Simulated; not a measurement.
# Decaying states in the gap of BaLiClF2

Aim: relax a made-up compound, BaLiClF2, and see how good a tunnel barrier it would be. It is built by putting Cl for part of the F in the BaLiF3 structure of space group Pm-3m, with the volume rescaled by atomic radii. The parent structure comes from the Materials Project.

Program: an electronic-structure code. Level of theory: r2SCAN DFT, plane waves, PAW files, in the first sound run; inputs show where later runs differ. Results are calculated unless marked as measured.

The structure was built from a prototype and need not be the compound's stable phase.

## 1. The starting structure

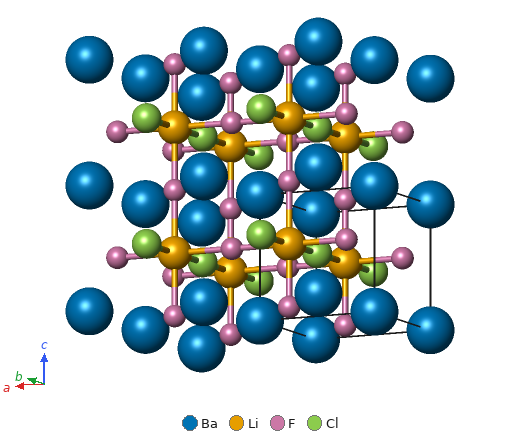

The cell as given, from a free direction (barium blue, lithium orange, fluorine pink, chlorine green). 2×2×2 cells are drawn. Some periodic images of atoms are drawn too.

## 2. Relaxing the new crystal

The substituted atoms don't fit the parent's cell, so cell and atoms relax together. A small smearing keeps the run stable in case the gap closes on the way.

The input, input.yaml:

```yaml
crystal:
  lattice:
    - [4.1462980052, 0.0, 0.0]
    - [0.0, 4.1462980052, 0.0]
    - [0.0, 0.0, 4.1462980052]
  atoms:
    - { symbol: Ba, position: [0.0, 0.0, 0.0] }
    - { symbol: Li, position: [0.5, 0.5, 0.5] }
    - { symbol: F, position: [0.0, 0.5, 0.5] }
    - { symbol: F, position: [0.5, 0.5, 0.0] }
    - { symbol: Cl, position: [0.5, 0.0, 0.5] }
kpoints:
  mp_grid: { grid: [6, 6, 6] }
scf:
  occupations: { method: gaussian, width: 0.03 }
hamiltonian:
  xc: r2scan
output:
  forces: true
  stress: true
relax:
  f_tol: 0.02
  max_steps: 60
  cell: {}
```

Launch:

```bash
> dft run input.yaml --threads 2 --pin off --max-ram 4096MiB --backend cpu --events-out ev --progress --plain --runs-dir out
```

Numbers of over 12 decimals in the logs are rounded to 6 here.

What it wrote:

```text
Engine: dft, x86_64-unknown-linux-gnu
Pseudopotentials: kind: paw
Pseudopotential: Ba, paw, valence charge 10, recommended cutoff 500 eV (meta_gga), Ba.paw
Pseudopotential: Li, paw, valence charge 3, recommended cutoff 500 eV (meta_gga), Li.paw
Pseudopotential: F, paw, valence charge 7, recommended cutoff 500 eV (meta_gga), F.paw
Pseudopotential: Cl, paw, valence charge 7, recommended cutoff 500 eV (meta_gga), Cl.paw
Functional definition: r2SCAN
  parameter k0 = 0.174
  parameter k1 = 0.065
  parameter a1 = 4.9479
  exchange = r2scan_x(k0 = k0, k1 = k1, a1 = a1)
  correlation = r2scan_c
Crystal: 5 atoms, lattice volume = 71.282 Å³
Basis set: ecut = 500 eV, 1839 PW (Γ), exchange–correlation on 128×128×128 points (64 copies of the dense FFT grid, shifted against one another)
Bands: 22, of which v1, the nominal top of the filled ones, is band 17 counted from 1 (16 counted from 0)
Symmetry: 16 space group operations
Space group: P4/mmm (ITA 123), of the structure as read, at distance tolerance 4.1e-5 Å
k-points: 40 of 216
Non-local potential: Ba, projectors of the file, l = 0: 3, l = 1: 2, l = 2: 2, l = 3: 2
Non-local potential: Li, projectors of the file, l = 0: 3, l = 1: 2, l = 2: 1
Non-local potential: F, projectors of the file, l = 0: 2, l = 1: 2, l = 2: 1
Non-local potential: Cl, projectors of the file, l = 0: 2, l = 1: 2, l = 2: 2
PAW form: soft (Blöchl's): semilocal exchange-correlation on the pseudo side does not see the compensation charge
PAW frozen core: Ba, regenerated for the run's functional (the file was generated under x = pbe(κ = 0.804, μ = 0.219515), c = pbe(β = 0.066725))
PAW frozen core: F, regenerated for the run's functional (the file was generated under x = pbe(κ = 0.804, μ = 0.219515), c = pbe(β = 0.066725))
PAW frozen core: Cl, regenerated for the run's functional (the file was generated under x = pbe(κ = 0.804, μ = 0.219515), c = pbe(β = 0.066725))
PAW one-centre angular grid: Ba, 302 points (default); XC on 160 Gauss nodes
PAW one-centre angular grid: Li, 302 points (default); XC on 327 of its mesh's 2665 points in the sphere
PAW one-centre angular grid: F, 302 points (default); XC on 160 Gauss nodes
PAW one-centre angular grid: Cl, 302 points (default); XC on 160 Gauss nodes
Initial density: superposition of atomic densities (neutral atoms: chi_scale 0, normalization atom), corrected by the library's trained network
Initial wavefunctions: pseudopotential atomic-orbital guess
Functional: x = r2scan, c = r2scan; τ floored in thin density (d = 2e-4 eV/Å³)
SCF iter   1: F=—  HF=-8882.317844 eV  |F-HF|=—  |Δ(HF+E_count)|=         —  Δρ=9.17e-3  dr2=6.43e-2  dr2_τ=7.50e-2  ethr=1.77e-3  ⟨swp⟩=9.9  Hψ=5842  notcnv=0
preconditioner: auto → Resta (q_TF=auto, 2.412 Å⁻¹)  ε∞=3.2  [insulator: Δε(μ)=5.331 eV  Ē_g=16.866 eV  σ=0.030 eV  W_gap=1.00  n_scr=18 (ndim 8)  ℏωp=24.9 eV  f_vac=0.000  D(μ)=0.00/eV (n_scr^D=0)  ε∞_Penn≈3.2]
SCF iter   2: F=—  HF=-8882.429385 eV  |F-HF|=—  |Δ(HF+E_count)|=   1.12e-1  Δρ=4.20e-3  dr2=6.76e-3  dr2_τ=1.29e-3  ethr=1.89e-4  ⟨swp⟩=3.0  Hψ=2102  notcnv=0  defer=40
SCF iter   3: F=—  HF=-8882.427569 eV  |F-HF|=—  |Δ(HF+E_count)|=   1.82e-3  Δρ=1.63e-3  dr2=1.63e-3  dr2_τ=1.51e-4  ethr=1.99e-5  ⟨swp⟩=2.7  Hψ=1521  notcnv=0
automatic band count: iteration 3 solves 21 bands in place of 22: the levels show a gap, and the empty bands left out lie too high to hold charge; the band table lists the bands solved (type scf.n_extra_bands for more)
SCF iter   4: F=—  HF=-8882.427105 eV  |F-HF|=—  |Δ(HF+E_count)|=   4.63e-4  Δρ=3.22e-4  dr2=4.37e-5  dr2_τ=6.02e-6  ethr=4.80e-6  ⟨swp⟩=2.1  Hψ=1619  notcnv=0
SCF iter   5: F=—  HF=-8882.427123 eV  |F-HF|=—  |Δ(HF+E_count)|=   1.77e-5  Δρ=4.37e-5  dr2=1.13e-6  dr2_τ=1.61e-7  ethr=1.28e-7  ⟨swp⟩=2.1  Hψ=1415  notcnv=0
SCF iter   6: F=-8882.427124 eV  HF=-8882.427124 eV  |F-HF|=6.32e-9  |Δ(HF+E_count)|=   7.38e-7  Δρ=6.30e-6  dr2=2.82e-8  dr2_τ=5.71e-9  ethr=2.94e-10  ⟨swp⟩=5.0  Hψ=3365  notcnv=0
SCF 1 converged in 6 iterations: F = -8882.427124 eV  dr2 = 2.82e-8
  greatest PAW one-centre occupation: 0.999 electrons in one spin orbital (limit 2), on the Li atom at site 1 (counted from 0), in its partial waves of l = 0
relax step   1: F+E_penalty+E_count = -8882.42712373 eV  Δ(F+E_penalty+E_count) = +0.000e0 eV  max|allowed force component| = 1.933e-29 eV/Å  Δτ_max = 0.0000 Å  P = +11.505 GPa  Ω = 71.282 Å³  (6 SCF iters, dr2 threshold 1.00e-7 eV, accepted)
Crystal: 5 atoms, lattice volume = 81.096 Å³
Basis set: ecut = 500 eV, 2071 PW (Γ), exchange–correlation on 128×128×128 points (64 copies of the dense FFT grid, shifted against one another)
Initial density: handed on by an earlier stage of this run
Initial wavefunctions: those handed on with the density
iter 1 solved again at ethr=3.79e-4 eV; its pass at ethr=3.10e-3 eV (dr2=1.29e-1 eV) is discarded
SCF iter   1: F=—  HF=-8882.233138 eV  |F-HF|=—  |Δ(HF+E_count)|=         —  Δρ=1.14e-2  dr2=1.32e-1  dr2_τ=2.37e-1  ethr=3.79e-4  ⟨swp⟩=1.1  Hψ=5472  notcnv=0
automatic band count: iteration 1 solves 20 bands in place of 22: the levels show a gap, and the empty bands left out lie too high to hold charge; the band table lists the bands solved (type scf.n_extra_bands for more)
preconditioner: auto → Resta (q_TF=auto, 2.360 Å⁻¹)  ε∞=3.4  [insulator: Δε(μ)=5.472 eV  Ē_g=14.436 eV  σ=0.030 eV  W_gap=1.00  n_scr=18 (ndim 8)  ℏωp=22.6 eV  f_vac=0.004  D(μ)=0.00/eV (n_scr^D=0)  ε∞_Penn≈3.4]
SCF iter   2: F=—  HF=-8882.769799 eV  |F-HF|=—  |Δ(HF+E_count)|=   5.37e-1  Δρ=7.13e-3  dr2=2.61e-2  dr2_τ=3.66e-3  ethr=3.79e-4  ⟨swp⟩=3.1  Hψ=1641  notcnv=0
SCF iter   3: F=—  HF=-8882.763662 eV  |F-HF|=—  |Δ(HF+E_count)|=   6.14e-3  Δρ=2.67e-3  dr2=8.85e-3  dr2_τ=3.28e-4  ethr=7.67e-5  ⟨swp⟩=2.6  Hψ=1668  notcnv=0
SCF iter   4: F=—  HF=-8882.760800 eV  |F-HF|=—  |Δ(HF+E_count)|=   2.86e-3  Δρ=6.04e-4  dr2=6.07e-4  dr2_τ=1.34e-5  ethr=2.60e-5  ⟨swp⟩=2.9  Hψ=1477  notcnv=0
SCF iter   5: F=—  HF=-8882.760769 eV  |F-HF|=—  |Δ(HF+E_count)|=   3.05e-5  Δρ=1.08e-4  dr2=9.62e-6  dr2_τ=6.94e-7  ethr=1.79e-6  ⟨swp⟩=2.0  Hψ=1432  notcnv=0
SCF iter   6: F=—  HF=-8882.760771 eV  |F-HF|=—  |Δ(HF+E_count)|=   2.09e-6  Δρ=2.39e-5  dr2=4.25e-7  dr2_τ=4.15e-8  ethr=1.47e-9  ⟨swp⟩=4.0  Hψ=4221  notcnv=0
SCF iter   7: F=-8882.760771 eV  HF=-8882.760771 eV  |F-HF|=3.42e-10  |Δ(HF+E_count)|=   2.39e-8  Δρ=3.84e-6  dr2=2.11e-8  dr2_τ=1.14e-9  ethr=1.25e-9  ⟨swp⟩=2.9  Hψ=3426  notcnv=0
SCF 2 converged in 7 iterations: F = -8882.760771 eV  dr2 = 2.11e-8
relax step   2: F+E_penalty+E_count = -8882.76077121 eV  Δ(F+E_penalty+E_count) = -3.336e-1 eV  max|allowed force component| = 3.550e-29 eV/Å  Δτ_max = 0.0000 Å  P = +1.127 GPa  Ω = 81.096 Å³  energy of the carried Pulay correction = -2.972e-3 eV  (7 SCF iters, dr2 threshold 5.00e-7 eV, accepted)
Crystal: 5 atoms, lattice volume = 82.185 Å³
Basis set: ecut = 500 eV, 2103 PW (Γ), exchange–correlation on 128×128×128 points (64 copies of the dense FFT grid, shifted against one another)
iter 1 solved again at ethr=7.91e-6 eV; its pass at ethr=3.10e-3 eV (dr2=2.69e-3 eV) is discarded
SCF iter   1: F=—  HF=-8882.776906 eV  |F-HF|=—  |Δ(HF+E_count)|=         —  Δρ=1.79e-3  dr2=2.85e-3  dr2_τ=6.94e-3  ethr=7.91e-6  ⟨swp⟩=2.0  Hψ=5905  notcnv=0
automatic band count: iteration 1 solves 20 bands in place of 22: the levels show a gap, and the empty bands left out lie too high to hold charge; the band table lists the bands solved (type scf.n_extra_bands for more)
preconditioner: auto → Resta (q_TF=auto, 2.355 Å⁻¹)  ε∞=3.5  [insulator: Δε(μ)=5.272 eV  Ē_g=14.317 eV  σ=0.030 eV  W_gap=1.00  n_scr=18 (ndim 8)  ℏωp=22.4 eV  f_vac=0.004  D(μ)=0.00/eV (n_scr^D=0)  ε∞_Penn≈3.5]
SCF iter   2: F=—  HF=-8882.789600 eV  |F-HF|=—  |Δ(HF+E_count)|=   1.27e-2  Δρ=9.88e-4  dr2=5.61e-4  dr2_τ=5.11e-5  ethr=7.91e-6  ⟨swp⟩=2.4  Hψ=1575  notcnv=0
SCF iter   3: F=—  HF=-8882.789535 eV  |F-HF|=—  |Δ(HF+E_count)|=   6.53e-5  Δρ=4.00e-4  dr2=1.43e-4  dr2_τ=6.50e-6  ethr=1.65e-6  ⟨swp⟩=2.0  Hψ=1418  notcnv=0
SCF iter   4: F=—  HF=-8882.789539 eV  |F-HF|=—  |Δ(HF+E_count)|=   3.52e-6  Δρ=8.60e-5  dr2=3.38e-6  dr2_τ=6.11e-7  ethr=4.20e-7  ⟨swp⟩=2.0  Hψ=1292  notcnv=0
SCF iter   5: F=-8882.789543 eV  HF=-8882.789543 eV  |F-HF|=2.38e-7  |Δ(HF+E_count)|=   4.59e-6  Δρ=2.28e-5  dr2=2.10e-7  dr2_τ=2.94e-8  ethr=1.47e-9  ⟨swp⟩=5.2  Hψ=3676  notcnv=0
SCF 3 converged in 5 iterations: F = -8882.789543 eV  dr2 = 2.10e-7
relax step   3: F+E_penalty+E_count = -8882.78954349 eV  Δ(F+E_penalty+E_count) = -2.877e-2 eV  max|allowed force component| = 1.294e-29 eV/Å  Δτ_max = 0.0000 Å  P = +0.327 GPa  Ω = 82.185 Å³  energy of the carried Pulay correction = -3.239e-3 eV  (5 SCF iters, dr2 threshold 5.00e-7 eV, accepted)
[...]
relax step   4: F+E_penalty+E_count = -8882.79716665 eV  Δ(F+E_penalty+E_count) = -7.623e-3 eV  max|allowed force component| = 1.175e-29 eV/Å  Δτ_max = 0.0000 Å  P = +0.014 GPa  Ω = 82.708 Å³  energy of the carried Pulay correction = -3.353e-3 eV  (5 SCF iters, dr2 threshold 5.00e-7 eV, accepted)
Basis set: ecut = 500 eV, 2097 PW (Γ), exchange–correlation on 128×144×128 points (64 copies of the dense FFT grid, shifted against one another)
Initial wavefunctions: pseudopotential atomic-orbital guess (no wavefunctions were taken with the density)
iter 1 solved again at ethr=1.05e-6 eV; its pass at ethr=3.10e-3 eV (dr2=3.57e-4 eV) is discarded
SCF iter   1: F=—  HF=-8882.798469 eV  |F-HF|=—  |Δ(HF+E_count)|=         —  Δρ=3.52e-4  dr2=5.31e-6  dr2_τ=1.41e-5  ethr=1.05e-6  ⟨swp⟩=2.4  Hψ=7871  notcnv=0
preconditioner: auto → Resta (q_TF=auto, 2.353 Å⁻¹)  ε∞=3.3  [insulator: Δε(μ)=5.227 eV  Ē_g=14.798 eV  σ=0.030 eV  W_gap=1.00  n_scr=18 (ndim 8)  ℏωp=22.4 eV  f_vac=0.005  D(μ)=0.00/eV (n_scr^D=0)  ε∞_Penn≈3.3]
SCF iter   2: F=—  HF=-8882.799015 eV  |F-HF|=—  |Δ(HF+E_count)|=   5.46e-4  Δρ=1.79e-4  dr2=1.56e-6  dr2_τ=1.61e-5  ethr=1.56e-8  ⟨swp⟩=2.0  Hψ=1560  notcnv=0
SCF iter   3: F=—  HF=-8882.799116 eV  |F-HF|=—  |Δ(HF+E_count)|=   1.01e-4  Δρ=3.51e-5  dr2=2.48e-7  dr2_τ=3.12e-7  ethr=4.59e-9  ⟨swp⟩=2.0  Hψ=1560  notcnv=0
SCF iter   4: F=—  HF=-8882.799118 eV  |F-HF|=—  |Δ(HF+E_count)|=   1.65e-6  Δρ=3.80e-6  dr2=7.04e-9  dr2_τ=5.85e-9  ethr=7.30e-10  ⟨swp⟩=2.0  Hψ=1480  notcnv=0
SCF iter   5: F=—  HF=-8882.799118 eV  |F-HF|=—  |Δ(HF+E_count)|=   3.66e-8  Δρ=1.13e-6  dr2=1.03e-9  dr2_τ=2.12e-10  ethr=2.07e-11  ⟨swp⟩=2.0  Hψ=1548  notcnv=0
SCF iter   6: F=-8882.799118 eV  HF=-8882.799118 eV  |F-HF|=3.64e-11  |Δ(HF+E_count)|=   1.36e-9  Δρ=1.80e-7  dr2=2.32e-11  dr2_τ=6.72e-12  ethr=1.00e-12  ⟨swp⟩=3.2  Hψ=3624  notcnv=0
SCF 5 converged in 6 iterations: F = -8882.799118 eV  dr2 = 2.32e-11
relax step   5: F+E_penalty+E_count = -8882.79911795 eV  Δ(F+E_penalty+E_count) = -1.951e-3 eV  max|allowed force component| = 1.002e-29 eV/Å  Δτ_max = 0.0000 Å  P = -0.005 GPa  Ω = 82.708 Å³  stress off target by 1.93e-2 GPa  SCF on the basis re-selected at this cell (its energy is not comparable with the rows above)  (6 SCF iters)
basis re-selected at this cell: Δ(F+E_penalty+E_count) = -1.951e-3 eV, ΔP = -0.019 GPa vs the last step (what re-selecting the basis moved, of the pressure what is left beyond the Pulay correction that the steps carried, after the strain that the cell walked since its last selection, with what the two solves' SCF thresholds leave and, on support functions, any second-order correction that the steps lacked; it is no measure of the basis error at this ecutwfc). The dense FFT grid was sized anew with the basis: this SCF ran on 32×36×32 points, the steps before it on 32×32×32, so part of this shift can come from that change (see relax.cell in the input reference). [rest of the remark cut]
SCF converged after 6 iterations
Free energy (F): -8882.799118 eV
Harris-Foulkes:  -8882.799118 eV  (|F-HF|=3.64e-11)
Internal energy: -8882.799118 eV  (E = F + TS)
E sigma→0 (E₀):  -8882.799118 eV
Fermi energy:    6.587533 eV
--- Per-component energies (eV) ---
  E_band       = -192.317052
  E_kinetic    = 770.729751
  E_local      = -1694.058157  (includes V_loc(G=0)·N_el)
  E_nonlocal   = 195.964233
  E_hartree    = 610.909354
  E_xc         = -434.006255
  E_vxc        = -535.114007  (∫ρ·V_xc dr)
  E_paw        = -6345.277867  (= ΣΔE_a)
  E_vpaw       = -184.365071  (= ΣTr[D̂ρ^β])
  E_aug_tail   = 0.001999  (compensation charges beyond the density's cutoff)
  E_vtau       = 32.705494  (kinetic-family band-sum trace: ∫τ·v_τ [+ j·A + Jᵃ·Aᵃ] dr)
  E_ewald      = -1986.933401
  E_core_change = -0.128774  (= ΣΔE_core)
  E_smearing   = -0.000000  (= −TS)
  E_closure    = 0.000000  (closes the sum)
  Σ components = -8882.799118   (vs F -8882.799118, Δ=0.00e0)
--- Forces (eV/Å), atoms counted from 1 ---
  atom   1  Ba    -0.00000000     0.00000000    -0.00000000
  atom   2  Li     0.00000000    -0.00000000     0.00000000
  atom   3  F      0.00000000     0.00000000     0.00000000
  atom   4  F      0.00000000    -0.00000000     0.00000000
  atom   5  Cl     0.00000000    -0.00000000     0.00000000
  max |Σ_I F_I| component: 2.23e-29 eV/Å
--- Stress (GPa, compression-positive) ---
        0.002017       0.000000       0.000000
        0.000000      -0.019264       0.000000
        0.000000       0.000000       0.002017
  P = ⅓ Tr σ = -0.0051 GPa (-0.051 kbar)
--- Relaxed structure (4 steps of the walk, 4 accepted, 1 SCFs on fresh bases) ---
  F+E_penalty+E_count = -8882.79911795 eV   max|allowed force component| = 1.002e-29 eV/Å   (the final SCF, on the basis selected at the relaxed cell)
  cell:  # Å, volume = 82.7079 Å³
    - [4.314078266347, 0.0, 0]
    - [0.0, 4.443967, 0.0]
    - [0, 0.0, 4.314078266347]
  atoms:
    - { symbol: Ba, position: [0, 0.0, 0] }
    - { symbol: Li, position: [0.5, 0.5, 0.5] }
    - { symbol: F, position: [0, 0.5, 0.5] }
    - { symbol: F, position: [0.5, 0.5, 0.0] }
    - { symbol: Cl, position: [0.5, 0.0, 0.5] }
```

It took 6.8 s on 2 threads of AMD EPYC 9R45, shared host; peak memory 0.65 GiB.

The steps of the relaxation:

```csv
step,energy less that of the first step (eV),largest force component (eV/Å),pressure (GPa),volume (Å³)
1,0.0000,0.0000,11.50,71.28
2,-0.3336,0.0000,1.13,81.10
3,-0.3624,0.0000,0.33,82.19
4,-0.3700,0.0000,0.01,82.71
5*,-0.3720,0.0000,-0.01,82.71
```

Relaxation steps marked * repeat the geometry before them on a plane-wave basis chosen anew for their cell, so energy and pressure can jump there.

The run keeps the 16 symmetry operations that it works with, so distortions that break them were not tested.

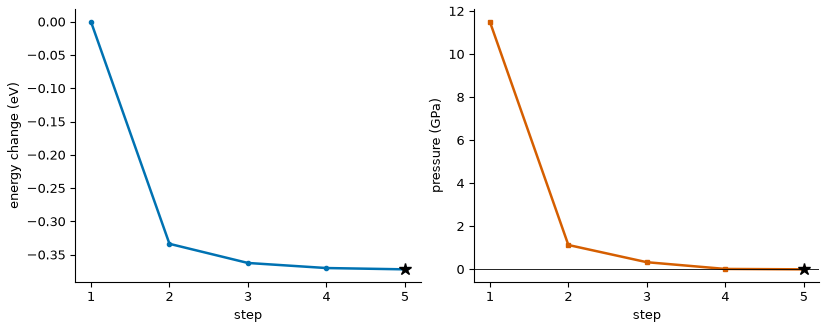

Energy and pressure along the relaxation. Stars mark steps on a basis chosen anew.

```csv
"conventional cell, symmetrised",before,after,change
a (Å),4.146,4.314,+4.0 %
b (Å),4.146,4.314,+4.0 %
c (Å),4.146,4.444,+7.2 %
volume (Å³/atom),14.26,16.54,+16.0 %
```

Numbers from this step:

| Item | Value |
| --- | --- |
| free energy | -8882.7991 eV |
| Fermi energy | 6.588 eV |
| pressure | -0.005077 GPa |

The largest force component on a free atom ends at 1.0e-29 eV/Å.

(Part 1 of 3 ends here.)

[Logs are printed without paths, hosts, clocks, repeated set-up lines and the standing remarks that a program may print on its own settings, such as how far it seeks lower states.]

[Hosts, paths, dates, database ids (printed as entryN), source tags and the programs' standing remarks are cut or masked in the printed files.]
